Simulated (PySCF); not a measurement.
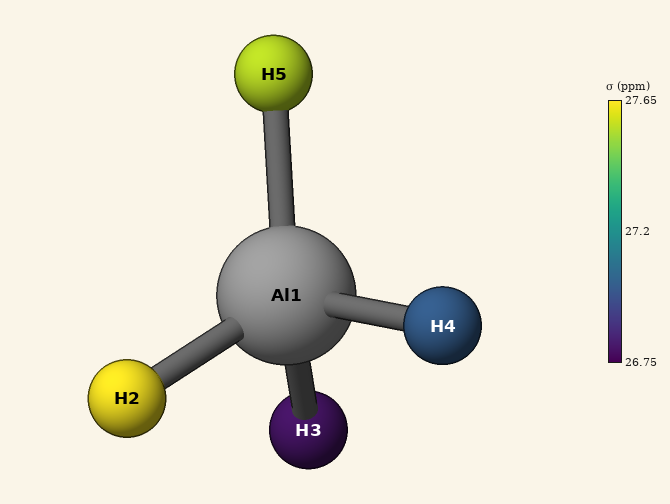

Atoms are coloured by their isotropic NMR shieldings (H only, the others grey). Charge −1, singlet. Geometry: a distorted geometry made from a computed GFN2-xTB structure, not a minimum. Level of theory: GIAO PBE0/pcSseg-1 NMR shielding, non-relativistic, gas phase (PySCF 2.14.0).

> Which H atom is the most shielded (lowest chemical shift)?

H2 (27.65 ppm).

> Which H atom is the least shielded (highest chemical shift)?

H3 (26.80 ppm).

> How wide is the range of H shifts?

0.85 ppm.

Give the isotropic NMR shieldings of the H atoms atom by atom.

```tsv
atom	σ (ppm)
H2	27.65
H3	26.80
H4	27.01
H5	27.56
```

The PBE0/pcSseg-1 NMR shielding run behind this (5 atoms in its input) took 1.4 s of wall time on one thread (processor not recorded).
